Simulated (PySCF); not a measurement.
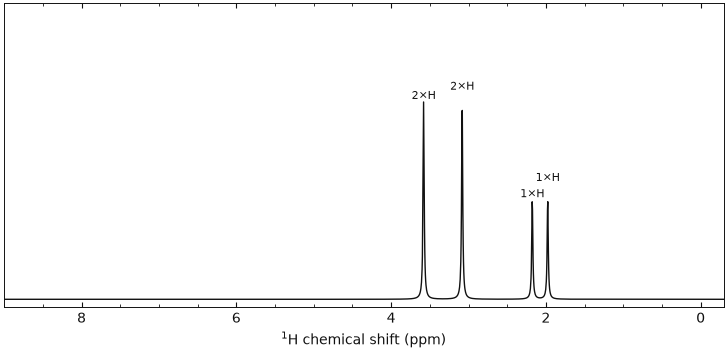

GIAO shifts, PBE0/pcSseg-1 (IEF-PCM acetonitrile), PySCF, at a PBE0-D3(BJ)/def2-SVP geometry (no frequency check), against TMS for ¹H computed at the same level. fully decoupled, line heights follow the number of nuclei, widths are arbitrary (no quadrupolar broadening); values of one conformer, averaged over methyl-type rotors and exact or near symmetry.

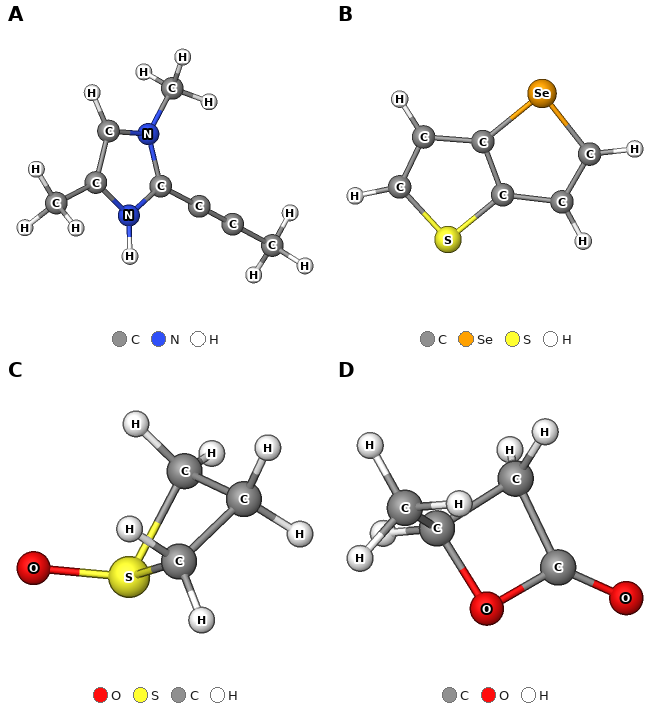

**Which molecule was computed? The candidates are drawn in the second picture. Charge and spin: A +1 singlet; B neutral singlet; C neutral singlet; D neutral singlet.**

Structure C, C₃H₆OS (thietane 1-oxide), SMILES O=S1CCC1. Its ¹H signals: 3.58 (2 H), 3.08 (2 H), 2.18 (1 H), 1.98 (1 H) ppm.

Run times: 4 timed runs behind this (PBE0/pcSseg-1 NMR shielding; inputs of 11 to 21 atoms) needed 22 to 72 s of wall time each, on one thread (processor not recorded).
